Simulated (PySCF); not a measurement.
**B₂GaH₆N: NMR shifts at several levels of theory**

How much do the NMR shifts of B₂GaH₆N (`B[N](B)[GaH2]`) depend on the level of theory, and what does each level cost?

Programs: PySCF 2.14.0, with density-fitted response routines of our own. Each step states its level of theory. These are calculated values for one molecule in the gas phase, unless marked as measured. Atoms are numbered from 0 throughout.

## (1) Starting geometry

10 atoms, charge 0, multiplicity 1; geometry from: GFN2-xTB. The atoms were then displaced at random by about 0.01 Å, so the start is not that level's minimum.

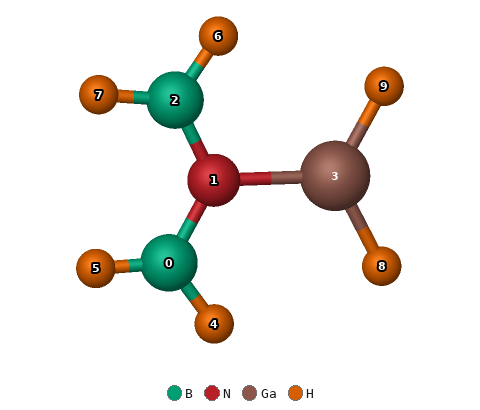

As it starts; boron teal, nitrogen red, gallium brown, hydrogen orange, atoms numbered; sticks join atoms by distance.

## (2) Relaxing the molecule at PBE0-D3(BJ)/def2-SVP

What the job is given:

```
{"job": {"xc": "PBE0", "basis": "def2-SVP", "d3": "d3bj", "grid": 1, "shake": 0.01, "kind": "geom"}, "charge": 0, "multiplicity": 1}
B      0.050820    -1.338260     0.810300
N      0.191950    -0.107390     0.084520
B      1.408600     0.553990    -0.163020
Ga    -1.351950     0.721810    -0.630730
H     -1.070660    -1.753720     0.887010
H      0.939970    -1.854460     1.290370
H      1.404340     1.564960    -0.771850
H      2.454640     0.121930     0.234690
H     -2.760840    -0.004350    -0.368340
H     -1.216440     2.074570    -1.394010
```

Run with:

```sh
$ OMP_NUM_THREADS=1 python probes_run.py task.json out
```

The driver reads the jobs from task.json and runs them one after another.

Output:

```text
step   0  E = -2032.22142837  max force = 0.032368
step   1  E = -2032.22634089  max force = 0.006864
step   2  E = -2032.22694264  max force = 0.002492
step   3  E = -2032.22712664  max force = 0.001061
step   4  E = -2032.22714395  max force = 0.000698
step   5  E = -2032.22716487  max force = 0.000306
step   6  E = -2032.22717795  max force = 0.000277
optimisation converged
```

Wall time 28 s (1 thread of Arm Neoverse V1, shared host); peak memory 0.42 GiB.

Along the way:

```tsv
step	energy from step 0 (eV)	largest force component (eV/Å)
0	0.0000	1.6644
1	-0.1337	0.3530
2	-0.1501	0.1281
3	-0.1551	0.0546
4	-0.1555	0.0359
5	-0.1561	0.0157
6	-0.1565	0.0142
```

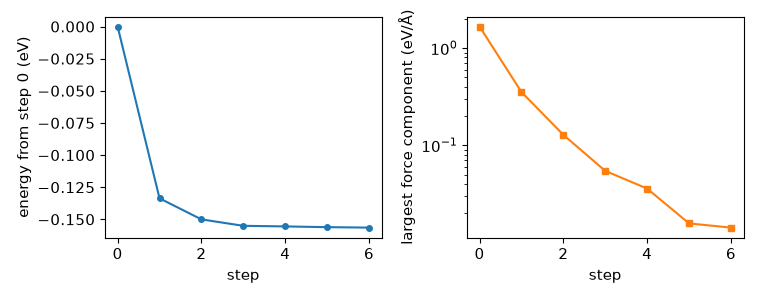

Energy and largest force along the relaxation.

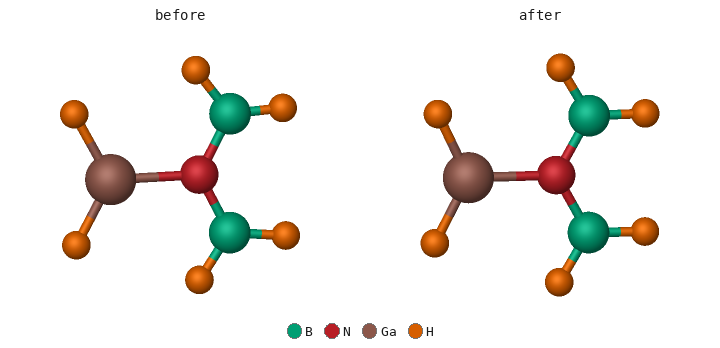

Before and after, at one scale.

Close pairs (by a distance rule), those that changed most:

```tsv
bond	before (Å)	after (Å)	change (Å)
B0–H5	1.135	1.210	+0.075
Ga3–H8	1.607	1.562	-0.045
B2–H6	1.180	1.213	+0.033
N1–B2	1.407	1.429	+0.023
B0–H4	1.198	1.213	+0.015
B2–H7	1.200	1.210	+0.011
B0–N1	1.436	1.430	-0.006
N1–Ga3	1.893	1.889	-0.004
```

The next job starts from the end point, and lists it.

```tsv
at the end point	value
point group (found at 0.08 Å tolerance)	C2
rotational constants (GHz, main isotopes)	9.755, 3.229, 2.427
dipole moment (D)	1.47
```

## (3) Nuclear shieldings: PBE0/6-31G*

What the job is given:

```
{"job": {"kind": "nmr", "xc": "PBE0", "basis": "6-31G*", "pop": true}, "charge": 0, "multiplicity": 1}
B      0.056164    -1.292076     0.796299
N      0.142193    -0.066737     0.064995
B      1.392791     0.602637    -0.111811
Ga    -1.422680     0.677867    -0.685557
H     -1.016769    -1.844826     0.917348
H      1.050503    -1.770253     1.292687
H      1.434346     1.646276    -0.728680
H      2.403998     0.125321     0.351040
H     -2.725193    -0.173698    -0.551932
H     -1.263840     2.075821    -1.362612
```

With the program's defaults for keys left out, this is: GIAO PBE0/6-31G* NMR shielding, non-relativistic, gas phase.

Output:

```text
coarse grid: 37728 points
cycle   1  E = -2032.2121609134  dE = -4.580e-01  |g| = 5.650e-01  |ddm| = 2.811e+00
cycle   2  E = -2032.1475906373  dE =  6.457e-02  |g| = 8.318e-01  |ddm| = 1.025e+00
cycle   3  E = -2032.2629058226  dE = -1.153e-01  |g| = 9.248e-02  |ddm| = 6.465e-01
cycle   4  E = -2032.2646154454  dE = -1.710e-03  |g| = 3.477e-02  |ddm| = 9.400e-02
cycle   5  E = -2032.2648059117  dE = -1.905e-04  |g| = 3.112e-03  |ddm| = 1.931e-02
cycle   6  E = -2032.2648093285  dE = -3.417e-06  |g| = 6.187e-04  |ddm| = 6.247e-03
final grid: 78936 points
cycle   7  E = -2032.2648295277  dE = -5.208e-08  |g| = 5.271e-04  |ddm| = 1.504e-03
cycle   8  E = -2032.2648295257  dE =  2.064e-09  |g| = 5.746e-04  |ddm| = 1.271e-03
cycle   9  E = -2032.2648296069  dE = -8.119e-08  |g| = 1.526e-04  |ddm| = 6.413e-04
cycle  10  E = -2032.2648296116  dE = -4.708e-09  |g| = 1.446e-05  |ddm| = 1.059e-04
cycle  11  E = -2032.2648296116  dE = -3.183e-11  |g| = 2.036e-06  |ddm| = 8.772e-06
converged SCF energy = -2032.2648296116

GIAO shielding tensors (ppm)
atom      isotropic    diamagn.    paramagn.     s11        s22        s33       span
  0 B       57.018     196.763    -139.745     15.507     44.938    110.609     95.102
  1 N       50.276     305.467    -255.191    -70.763    -67.805    289.396    360.159
  2 B       57.027     196.756    -139.728     15.517     44.946    110.619     95.103
  3 Ga    1479.156    2642.084   -1162.928   1361.294   1443.177   1632.996    271.703
  4 H       25.480      30.281      -4.801     22.995     25.272     28.173      5.179
  5 H       25.691      29.824      -4.132     24.435     26.163     26.476      2.041
  6 H       25.479      30.275      -4.796     22.995     25.275     28.167      5.172
  7 H       25.689      29.816      -4.127     24.436     26.159     26.473      2.037
  8 H       25.234      28.335      -3.101     19.554     20.240     35.908     16.354
  9 H       25.239      28.343      -3.104     19.554     20.241     35.922     16.368
```

It took 7.1 s on 1 thread of Arm Neoverse V1, shared host; peak memory 0.46 GiB.

Shifts follow as δ = σ(reference) − σ, with reference shieldings (ppm) from runs at the same level and on the same kind of geometry: 1H TMS 31.96, 15N NH3 259.4, 11B BF3·OEt2 112.3, 71Ga GaH4- 1880. The references are single molecules in the gas phase, so shifts against H2O, NH3, PH3, H3PO4 or CFCl3 are not on the usual liquid scales and can be off by tens of ppm. Shifts against hydride references such as AlH4− lie on their own scale. Atoms listed in one row are averaged.

```tsv
atoms	environment	σ (ppm)	δ (ppm)
H8, H9	hydrogen on a Ga bonded to N	25.24	6.73
H4, H5, H6, H7	hydrogen on a boron bonded to N	25.58	6.38
B0, B2	boron bonded to N, 2 H	57.0	55.2
N1	nitrogen bonded to 2 B, Ga	50.3	209.1
Ga3	Ga bonded to N, 2 H	1479	401
```

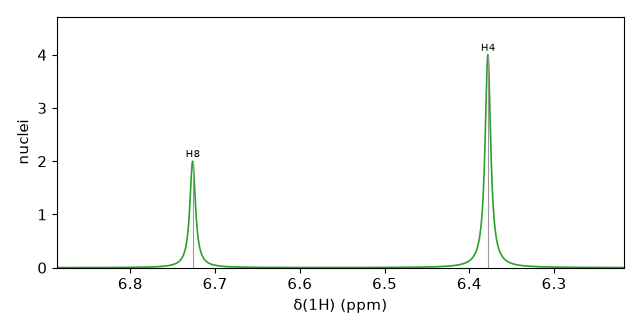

1H lines at the computed shifts, without couplings. Lines are broadened to a width of 0.01 ppm (Lorentzian).

Charges from the same density, by scheme (e):

```tsv
atoms	Mulliken	IAO	Hirshfeld	ESP fit
B0, B2	0.17	0.08	0.14	0.09
N1	-0.45	-0.52	-0.26	0.02
Ga3	0.06	0.60	0.44	0.46
```

IAO charges:

```tsv
atom	value (e)
B0	0.08
N1	-0.52
B2	0.08
Ga3	0.60
H4	-0.01
H5	0.00
H6	-0.01
H7	0.00
H8	-0.11
H9	-0.11
```

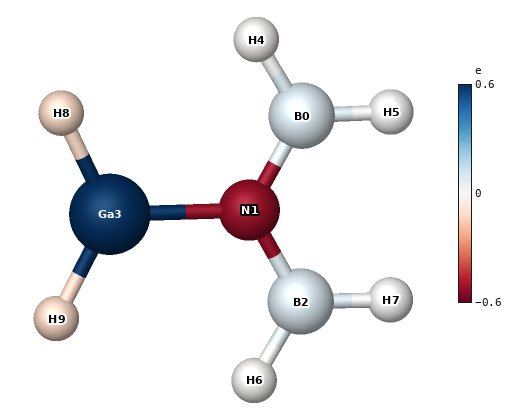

IAO charges, as colours on the atoms.

Mayer bond orders: B0–N1 1.16, N1–B2 1.16, N1–Ga3 1.01.

## (4) Shielding tensors: PBE0/def2-SVP

Settings changed since step 3:

```diff
@@ -1,2 +1,2 @@
-{"job": {"kind": "nmr", "xc": "PBE0", "basis": "6-31G*", "pop": true}, "charge": 0, "multiplicity": 1}
+{"job": {"kind": "nmr", "xc": "PBE0", "basis": "def2-SVP", "pop": true}, "charge": 0, "multiplicity": 1}
 B      0.056164    -1.292076     0.796299
```

With the program's defaults for keys left out, this is: GIAO PBE0/def2-SVP NMR shielding, non-relativistic, gas phase.

Output:

```text
coarse grid: 37728 points
cycle   1  E = -2032.1697945594  dE = -4.860e-01  |g| = 5.477e-01  |ddm| = 3.081e+00
cycle   2  E = -2032.1132558350  dE =  5.654e-02  |g| = 7.848e-01  |ddm| = 9.656e-01
cycle   3  E = -2032.2191752113  dE = -1.059e-01  |g| = 9.461e-02  |ddm| = 6.010e-01
cycle   4  E = -2032.2210378313  dE = -1.863e-03  |g| = 3.419e-02  |ddm| = 9.574e-02
cycle   5  E = -2032.2212247038  dE = -1.869e-04  |g| = 2.788e-03  |ddm| = 2.007e-02
cycle   6  E = -2032.2212275364  dE = -2.833e-06  |g| = 5.585e-04  |ddm| = 5.496e-03
final grid: 78936 points
cycle   7  E = -2032.2212501253  dE = -4.950e-08  |g| = 4.652e-04  |ddm| = 1.441e-03
cycle   8  E = -2032.2212501375  dE = -1.215e-08  |g| = 4.733e-04  |ddm| = 1.055e-03
cycle   9  E = -2032.2212501841  dE = -4.661e-08  |g| = 8.575e-05  |ddm| = 4.689e-04
cycle  10  E = -2032.2212501850  dE = -9.759e-10  |g| = 1.052e-05  |ddm| = 5.233e-05
converged SCF energy = -2032.2212501850

GIAO shielding tensors (ppm)
atom      isotropic    diamagn.    paramagn.     s11        s22        s33       span
  0 B       53.129     197.815    -144.686     10.015     39.056    110.315    100.300
  1 N       45.068     304.173    -259.104    -80.693    -79.266    295.163    375.856
  2 B       53.136     197.807    -144.672     10.016     39.067    110.324    100.307
  3 Ga    1392.947    2638.299   -1245.352   1211.858   1383.972   1583.013    371.155
  4 H       25.049      30.482      -5.433     22.434     24.812     27.900      5.467
  5 H       25.126      30.163      -5.037     23.751     25.671     25.954      2.203
  6 H       25.047      30.474      -5.427     22.433     24.814     27.894      5.461
  7 H       25.123      30.155      -5.032     23.753     25.666     25.951      2.198
  8 H       25.207      28.193      -2.986     19.962     20.277     35.381     15.419
  9 H       25.212      28.201      -2.989     19.963     20.277     35.396     15.432
```

Run time: 7.7 s. Hardware: 1 thread of Arm Neoverse V1, shared host; peak memory 0.53 GiB.

Key values: δ B0 57.5, N1 224.8, Ga3 427, H4 6.26, H8 6.13 ppm (means over like atoms).

## (5) Nuclear shieldings: PBE0/def2-TZVP

Settings changed since step 4:

```diff
@@ -1,2 +1,2 @@
-{"job": {"kind": "nmr", "xc": "PBE0", "basis": "def2-SVP", "pop": true}, "charge": 0, "multiplicity": 1}
+{"job": {"kind": "nmr", "xc": "PBE0", "basis": "def2-TZVP", "pop": true}, "charge": 0, "multiplicity": 1}
 B      0.056164    -1.292076     0.796299
```

Method: GIAO PBE0/def2-TZVP NMR shielding, non-relativistic, gas phase.

Output:

```text
coarse grid: 37728 points
cycle   1  E = -2032.5119483458  dE = -4.439e-01  |g| = 7.903e-01  |ddm| = 2.293e+00
cycle   2  E = -2032.4227092371  dE =  8.924e-02  |g| = 1.141e+00  |ddm| = 9.931e-01
cycle   3  E = -2032.5827600840  dE = -1.601e-01  |g| = 1.129e-01  |ddm| = 6.235e-01
cycle   4  E = -2032.5850802123  dE = -2.320e-03  |g| = 4.761e-02  |ddm| = 8.619e-02
cycle   5  E = -2032.5854785636  dE = -3.984e-04  |g| = 2.612e-03  |ddm| = 2.547e-02
cycle   6  E = -2032.5854807615  dE = -2.198e-06  |g| = 6.698e-04  |ddm| = 3.959e-03
final grid: 78936 points
cycle   7  E = -2032.5854942350  dE = -2.763e-08  |g| = 8.284e-04  |ddm| = 1.710e-03
cycle   8  E = -2032.5854941883  dE =  4.678e-08  |g| = 1.153e-03  |ddm| = 1.167e-03
cycle   9  E = -2032.5854943487  dE = -1.604e-07  |g| = 1.018e-04  |ddm| = 5.846e-04
cycle  10  E = -2032.5854943512  dE = -2.552e-09  |g| = 2.671e-05  |ddm| = 9.038e-05
cycle  11  E = -2032.5854943514  dE = -1.442e-10  |g| = 3.292e-06  |ddm| = 1.581e-05
converged SCF energy = -2032.5854943514

GIAO shielding tensors (ppm)
atom      isotropic    diamagn.    paramagn.     s11        s22        s33       span
  0 B       44.420     199.581    -155.161      0.079     28.883    104.298    104.219
  1 N       25.231     283.490    -258.259   -110.743   -104.780    291.215    401.958
  2 B       44.430     199.576    -155.147      0.089     28.890    104.311    104.222
  3 Ga    1292.486    2643.133   -1350.647   1112.741   1297.383   1467.335    354.594
  4 H       25.172      30.298      -5.126     22.438     24.913     28.165      5.728
  5 H       25.203      30.092      -4.889     23.596     25.756     26.258      2.662
  6 H       25.170      30.293      -5.122     22.436     24.915     28.160      5.724
  7 H       25.201      30.085      -4.884     23.597     25.751     26.254      2.657
  8 H       25.281      28.153      -2.872     20.241     20.422     35.179     14.938
  9 H       25.286      28.161      -2.875     20.242     20.422     35.193     14.951
```

It took 17 s on 1 thread of Arm Neoverse V1, shared host; peak memory 0.95 GiB.

Key values: δ B0 58.2, N1 240.7, Ga3 453, H4 6.29, H8 6.20 ppm (means over like atoms).

(Continued in part 2 of 2.)
